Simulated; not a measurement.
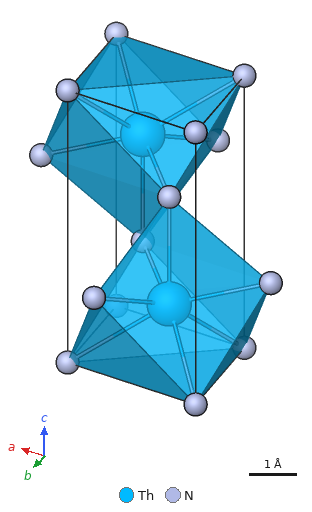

Starting structure of solid Th2N3 (built on the La2O3 type). Style: polyhedral. Shown: the cell of the calculation, from a free direction.

All numbers below come from DFT PBE, spin-orbit coupling, plane waves, PAW.

Input
```yaml
crystal:
  lattice:
    - [3.9132268132, -1.0e-10, 0.0]
    - [-1.9566134065, 3.388953831, 0.0]
    - [0.0, 0.0, 6.1595446164]
  atoms:
    - { symbol: Th, position: [0.3333333333, 0.6666666667, 0.248951282] }
    - { symbol: Th, position: [0.6666666667, 0.3333333333, 0.751048718] }
    - { symbol: "N", position: [0.0, 0.0, 0.0] }
    - { symbol: "N", position: [0.3333333333, 0.6666666667, 0.6415024217] }
    - { symbol: "N", position: [0.6666666667, 0.3333333333, 0.3584975783] }
basis:
  ecutwfc: 420
  ecutrho_ratio: 4
kpoints:
  mp_grid: { grid: [8, 8, 6] }
hamiltonian:
  xc: pbe
scf:
  occupations: { method: gaussian, width: 0.05 }
output:
  forces: true
  stress: true
  eigenvalues: true
  populations: true
magnetization:
  noncollinear: true
  spin_orbit: true
relax:
  f_tol: 0.02
  max_steps: 40
  cell: { stress_tol: 0.2, fix: [volume] }
```

Predict the outcome.

Answer. After 3 accepted moves (5 points after the start) the energy has fallen by 0.3 meV per atom. The largest force component goes from 0.094 to 0.00035 eV/Å. Pressure: −1.49 GPa at the start and −1.24 GPa at the end. The line search rejected the trial step at point 1 of the run. The SCF was repeated once at an unchanged geometry on a basis and grid sized afresh for the cell, which shifted the energy by less than 0.05 meV per atom at most. The atoms keep their places relative to the cell (all moves are under 0.005 Å). The drawn cell changes at constant volume: a = b 3.913 → 3.904 Å (−0.2 %), c 6.160 → 6.187 Å (+0.5 %). Near-neighbour distances that change, for instance: Th1–N4 2.418 → 2.427 Å, Th1–N5 2.358 → 2.352 Å. The space group stays P-3m1 (No. 164).

Final geometry:

```xyz
5
Lattice="3.9044 0.0000 0.0000 -1.9522 3.3813 0.0000 0.0000 0.0000 6.1875" Properties=species:S:1:pos:R:3 pbc="T T T"
Th    0.0000    2.2542    1.5441
Th    1.9522    1.1271    4.6433
N     0.0000    0.0000    0.0000
N     0.0000    2.2542    3.9708
N     1.9522    1.1271    2.2167
```

The PBE fixed-volume relaxation with spin-orbit coupling behind this (5 atoms in its input) took 54 s (wall time) on 8 threads (processor not recorded). The program was a development build.
